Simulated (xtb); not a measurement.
# GFN0-xTB run of CH7B2N2 (SMILES BNCB[NH])

Aim: the energy change on altering one bond length of CH7B2N2 at GFN0-xTB, from 2 runs. 

Program for the calculation: xtb 6.7.1.

16 further runs of the same task are left out: 16 set aside as unsound or not needed.

### Step 1. The structure to begin with

CH7B2N2 has 12 atoms, charge 0, and is taken as a doublet. As SMILES, `BNCB[NH]`. The shape is that of a GFN2-xTB optimisation. This is one conformer, not always the lowest.

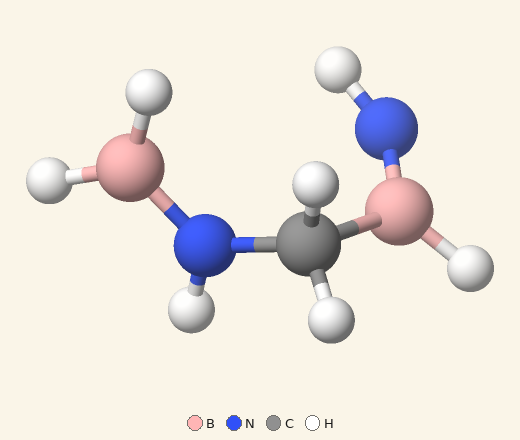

The structure, seen from a chosen angle (boron pink, nitrogen blue, carbon grey, hydrogen white).

### Step 2. Energy and gradient at GFN0-xTB

Contents of xcontrol:

```
$chrg 0
$spin 1
$end
```

Contents of coord:

```
$coord
     -1.502445652645      3.073318288263      1.044583909909  b
     -0.632415744867      0.697195556419      1.726604965548  n
      1.542847997189     -0.565047008524      0.810673610203  c
      0.866061482916     -2.697451762075     -1.502918084176  b
     -0.509526854983     -2.050126078084     -3.436750416551  n
     -0.303017584084      4.300695406207     -0.352263846891  h
     -3.396083510349      3.799407757128      1.927747414253  h
     -1.682517655061     -0.409749315603      2.875520654798  h
      2.842280372266      0.778283704427     -0.044918789982  h
      2.482816668840     -1.617000850320      2.311210639462  h
      1.776134687275     -4.682987001219     -1.164789388697  h
     -1.484134206497     -0.626557593881     -4.194738462399  h
$end
```

Command:

```bash
$ xtb coord --gfn 0 -I xcontrol --grad > run.log
```

Output (excerpt; [...] marks lines left out):

```text
* xtb version 6.7.1
[...]
          :  # basis functions                  34          :
[...]
          :  # electrons                        27          :
[...]
 Zeroth order Hamiltonian       ...        0 min,  0.000 sec ( 10.431%)
[...]
         ::                     SUMMARY                     ::
         :::::::::::::::::::::::::::::::::::::::::::::::::::::
         :: total energy             -14.577154486375 Eh    ::
         :: gradient norm              0.048976738582 Eh/a0 ::
         :: HOMO-LUMO gap              4.739069969922 eV    ::
         ::.................................................::
         :: H0 energy                -14.644330527795 Eh    ::
         :: repulsion energy           0.216950594927 Eh    ::
         :: electrostat energy        -0.108668037967 Eh    ::
         :: -> Gsolv                   0.000000000000 Eh    ::
         ::    -> Gsasa                0.000000000000 Eh    ::
         ::    -> Gshift               0.000000000000 Eh    ::
         :: dispersion energy         -0.002806457382 Eh    ::
         :: short-range corr.         -0.038300058158 Eh    ::
         :: add. restraining           0.000000000000 Eh    ::
         :: total charge              -0.000000000000 e     ::
         :::::::::::::::::::::::::::::::::::::::::::::::::::::
[...]
        14        1.0000           -0.3956541             -10.7663 (HOMO)
        15                         -0.2214965              -6.0272 (LUMO)
[...]
     #   Z          covCN         q      C6AA      α(0)
     1   5 b        2.723     0.023    36.022     9.801
     2   7 n        2.609    -0.780    40.708     9.552
     3   6 c        3.630     0.229    19.401     6.410
     4   5 b        2.647     0.135    33.232     9.454
     5   7 n        1.702    -0.838    46.963    10.166
     6   1 h        0.939     0.114     1.660     2.015
     7   1 h        0.939     0.108     1.713     2.046
     8   1 h        0.860     0.350     0.582     1.195
     9   1 h        0.925     0.074     2.041     2.234
    10   1 h        0.925     0.033     2.545     2.495
    11   1 h        0.939     0.114     1.660     2.015
    12   1 h        0.861     0.438     0.416     1.010
[...]
     #   Z sym  total        # sym  WBO       # sym  WBO       # sym  WBO
 ---------------------------------------------------------------------------
     1   5 b    2.997 --     2 n    1.114     7 h    0.901     6 h    0.900
     2   7 n    3.422 --     3 c    1.206     1 b    1.114     8 h    0.957
                             5 n    0.103
     3   6 c    3.856 --     2 n    1.206    10 h    0.974     9 h    0.969
                             4 b    0.577
     4   5 b    3.086 --     5 n    1.546    11 h    0.891     3 c    0.577
     5   7 n    2.715 --     4 b    1.546    12 h    0.951     2 n    0.103
     6   1 h    0.897 --     1 b    0.900
     7   1 h    0.900 --     1 b    0.901
     8   1 h    0.972 --     2 n    0.957
     9   1 h    0.988 --     3 c    0.969
    10   1 h    0.988 --     3 c    0.974
    11   1 h    0.928 --     4 b    0.891
[...]
          | TOTAL ENERGY              -14.577154486375 Eh   |
          | GRADIENT NORM               0.048976738582 Eh/α |
          | HOMO-LUMO GAP               4.739069969922 eV   |
           -------------------------------------------------
[...]
```

Standard error:

```text
normal termination of xtb
```

Run time: 0.04 s. Hardware: 1 thread of Intel Xeon Platinum 8488C (Sapphire Rapids), shared host.

### Step 3. The distorted shape at the same level

Contents of mol.coord:

```
$coord
     -1.344961546597      3.239326948859      0.872280571592  b
     -0.474931638819      0.863204217016      1.554301627231  n
      1.700332103237     -0.399038347928      0.638370271886  c
      1.023545588964     -2.531443101478     -1.675221422493  b
     -0.352042748935     -1.884117417488     -3.609053754868  n
     -0.145533478036      4.466704066803     -0.524567185209  h
     -3.238599404301      3.965416417724      1.755444075936  h
     -1.682517655061     -0.409749315603      2.875520654798  h
      2.999764478314      0.944292365023     -0.217222128300  h
      2.640300774888     -1.450992189724      2.138907301145  h
      1.933618793322     -4.516978340623     -1.337092727014  h
     -1.326650100449     -0.460548933285     -4.367041800717  h
$end
```

Command:

```bash
$ xtb mol.coord -c 0 -u 1 --gfn 0 --json --grad > out.txt
```

Output (excerpt; [...] marks lines left out):

```text
* xtb version 6.7.1
[...]
          :  # basis functions                  34          :
[...]
          :  # electrons                        27          :
[...]
 Zeroth order Hamiltonian       ...        0 min,  0.000 sec ( 11.238%)
[...]
         ::                     SUMMARY                     ::
         :::::::::::::::::::::::::::::::::::::::::::::::::::::
         :: total energy             -14.564252738552 Eh    ::
         :: gradient norm              0.109619957511 Eh/a0 ::
         :: HOMO-LUMO gap              4.734158382292 eV    ::
         ::.................................................::
         :: H0 energy                -14.620349665271 Eh    ::
         :: repulsion energy           0.201860769302 Eh    ::
         :: electrostat energy        -0.104483812612 Eh    ::
         :: -> Gsolv                   0.000000000000 Eh    ::
         ::    -> Gsasa                0.000000000000 Eh    ::
         ::    -> Gshift               0.000000000000 Eh    ::
         :: dispersion energy         -0.002809101537 Eh    ::
         :: short-range corr.         -0.038470928434 Eh    ::
         :: add. restraining           0.000000000000 Eh    ::
         :: total charge              -0.000000000000 e     ::
         :::::::::::::::::::::::::::::::::::::::::::::::::::::
[...]
        14        1.0000           -0.3955074             -10.7623 (HOMO)
        15                         -0.2215303              -6.0281 (LUMO)
[...]
          | TOTAL ENERGY              -14.564252738552 Eh   |
          | GRADIENT NORM               0.109619957511 Eh/α |
          | HOMO-LUMO GAP               4.734158382292 eV   |
           -------------------------------------------------
[...]
```

Standard error:

```text
normal termination of xtb
```

Wall time 0.039 s (1 thread of Intel Xeon Platinum 8488C (Sapphire Rapids), shared host).

### Step 4. What came out

Level: GFN0-xTB.

```
                                                         quantity         value
                                        first shape: total energy  -14.57715 Eh
                                       first shape: dipole moment        6.90 D
                         first shape: HOMO energy (partly filled)     -10.77 eV
                                         first shape: LUMO energy      -6.03 eV
                                   first shape: dispersion energy  -7.37 kJ/mol
                            first shape: largest force on an atom    1.638 eV/Å
                      first shape: mean polarisability (D4 model)    58.4 bohr³
                                    distorted shape: total energy  -14.56425 Eh
                                   distorted shape: dipole moment        6.89 D
                     distorted shape: HOMO energy (partly filled)     -10.76 eV
                                     distorted shape: LUMO energy      -6.03 eV
                               distorted shape: dispersion energy  -7.38 kJ/mol
                        distorted shape: largest force on an atom    3.854 eV/Å
                  distorted shape: mean polarisability (D4 model)    58.3 bohr³
energy change with the N2–H8 bond stretched from 1.011 to 1.162 Å      0.351 eV
```

What this shows: With the N2–H8 bond stretched from 1.011 to 1.162 Å the energy rises by 0.35 eV (33.9 kJ/mol). The first shape isn't relaxed at this level, so the change isn't measured from a minimum. The largest force (first shape) is 1.64 eV/Å: the shape isn't a stationary point for this species at this level.
